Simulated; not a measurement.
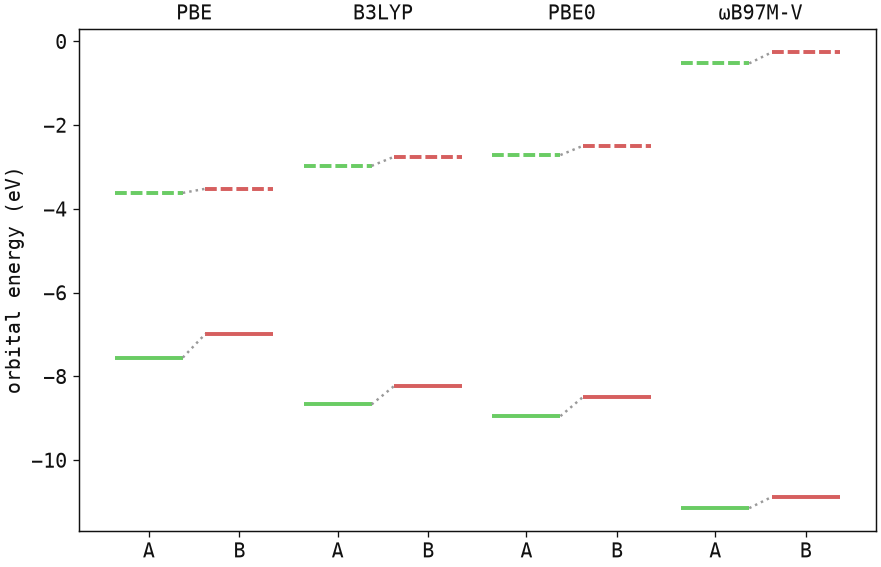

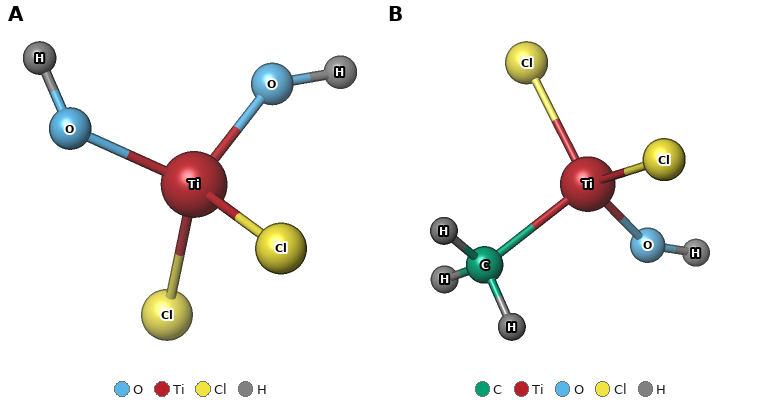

One change: A, TiH₂O₂Cl₂ (SMILES [OH][Ti]([OH])([Cl])[Cl]), becomes B, CH₄Cl₂OTi (SMILES [CH3][Ti]([OH])([Cl])[Cl]). OH on Ti is replaced by CH₃. HOMO (solid) and LUMO (dashed) computed in def2-TZVPP at PBE0-D4/def2-TZVP geometries, both minima by their frequencies, gas phase.

**What does the change do to HOMO and LUMO?**

PBE: the HOMO rises by 0.57 eV, the LUMO rises by 0.10 eV, and the separation goes from 3.93 to 3.46 eV. B3LYP: the HOMO rises by 0.44 eV, the LUMO rises by 0.22 eV, and the separation goes from 5.70 to 5.47 eV. PBE0: the HOMO rises by 0.46 eV, the LUMO rises by 0.22 eV, and the separation goes from 6.24 to 6.00 eV. ωB97M-V: the HOMO rises by 0.27 eV, the LUMO rises by 0.27 eV, and the separation goes from 10.62 to 10.62 eV.

**Do the functionals agree on the effect?**

They agree on the direction for both levels; the HOMO shift lies between 0.27 and 0.57 eV and the LUMO shift between 0.10 and 0.27 eV, while the separations themselves differ by up to 7.2 eV between functionals.
